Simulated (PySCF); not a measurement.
# C8H11N: what the fields show

```xyz
20

C    -1.6159    0.7621    1.4332
N    -1.2533    0.0005    0.2692
C    -2.2857   -0.5414   -0.5719
C     0.0565   -0.0131   -0.1593
C     1.0794    0.6144    0.5861
C     2.4008    0.5809    0.1541
C     2.7584   -0.0633   -1.0289
C     1.7552   -0.6742   -1.7790
C     0.4284   -0.6514   -1.3633
H    -2.6831    0.6193    1.6432
H    -1.4361    1.8482    1.3102
H    -1.0582    0.4329    2.3268
H    -2.3861   -0.0002   -1.5332
H    -2.1051   -1.6043   -0.8072
H    -3.2487   -0.4813   -0.0500
H     0.8436    1.1344    1.5140
H     3.1653    1.0752    0.7594
H     3.7977   -0.0842   -1.3623
H     2.0052   -1.1808   -2.7150
H    -0.3246   -1.1369   -1.9834
```

Geometry: PBE0-D3(BJ)/def2-SVP.

Level of theory: wB97X-D/pcSseg-1, SCF density, in a chloroform solvent model, non-relativistic (PySCF 2.14.0).

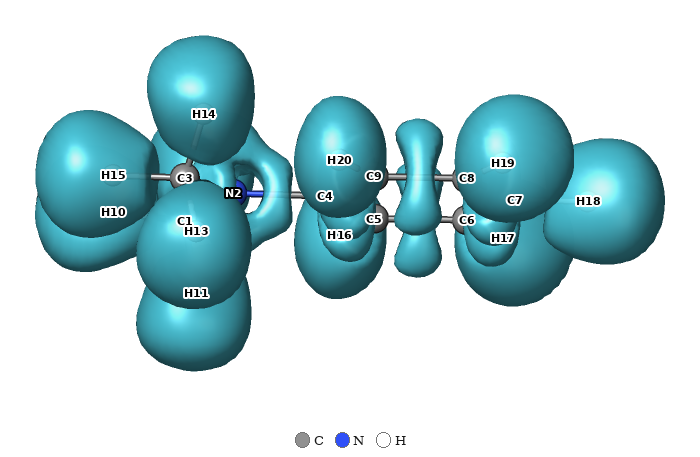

Figure 1. Isosurface of the electron localisation function at 0.75 (cyan), seen from one side. Only the valence region is drawn (cores and ρ < 0.01 e/Å³ removed).

Describe the localisation domains.

Answer. The surface consists of six regions between bonded C–C atoms (shared pairs), eleven regions around hydrogen nuclei and one region on N in which the atom's valence shell and bonds are merged.


C–N (1.38 Å): the ELF peaks at about 0.90 between the atoms, as expected for localised, covalent bonding. C–C (1.39 Å): the ELF peaks at about 0.95 between the atoms, as expected for a covalent bond.

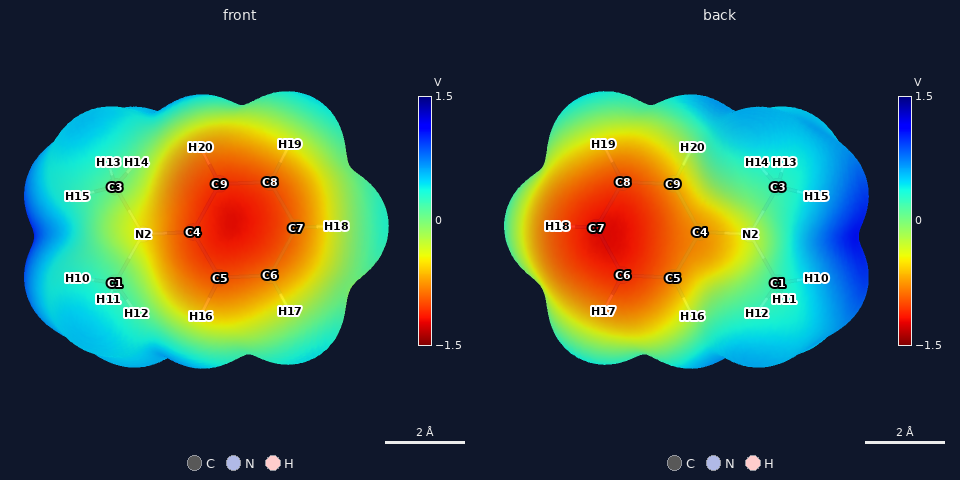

Figure 2. The electrostatic potential painted on the density surface at 0.001 e/bohr³, seen from the front and from behind; red is negative and blue positive.

Which sites attract a positive test charge, and which a negative one?

Answer. A positive charge is drawn to the negative regions and a negative charge to the positive ones. The most negative region (about −1.2 V) lies over the π face of the C atoms, the most positive (about +1.1 V) over H10 and H15.

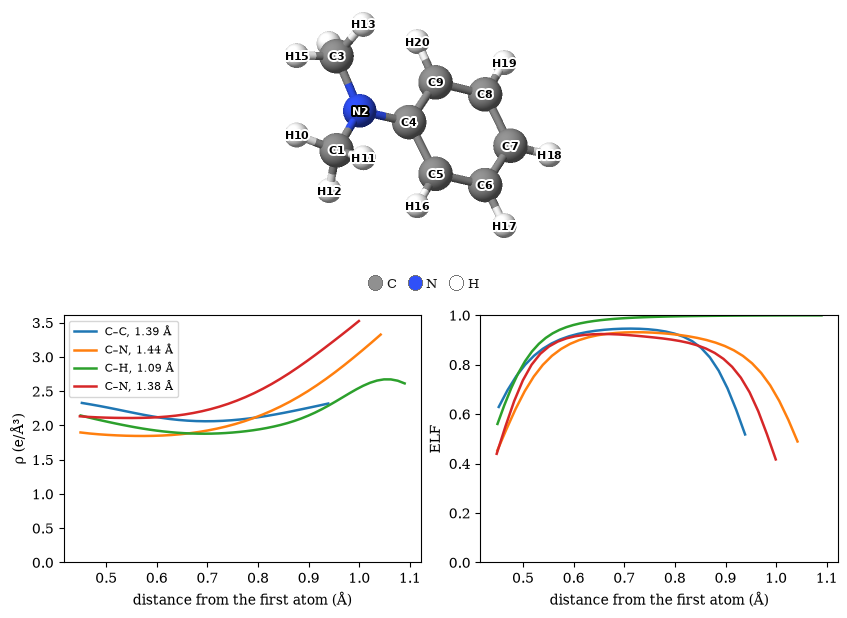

Figure 3. Total electron density and electron localisation function along straight lines between neighbouring atoms. The curves leave out the atomic cores. The structure is drawn too.

Compare the contacts.

Answer. C–C (1.39 Å): ρ at the midpoint is about 2.1 e/Å³; the ELF peaks at about 0.95 between the atoms (a covalent bond).
C–N (1.44 Å): ρ is about 2 e/Å³ halfway; the ELF peaks at about 0.95 between the atoms (localised, covalent bonding).
C–H (1.09 Å): ρ at the midpoint is about 2 e/Å³; the ELF climbs to about 1 towards the hydrogen, as it does in any bond to H; an ordinary covalent bond to hydrogen.
C–N (1.38 Å): ρ is about 2.2 e/Å³ halfway; the ELF peaks at about 0.90 between the atoms (localised, covalent bonding).

Cost: a run of the wB97X-D/pcSseg-1 NMR shielding calculation behind this (20 atoms in its input) took 63 s of wall time on one thread of Arm Neoverse V1, with a peak memory of 1.1 GiB. The host was shared, so the time is rough.
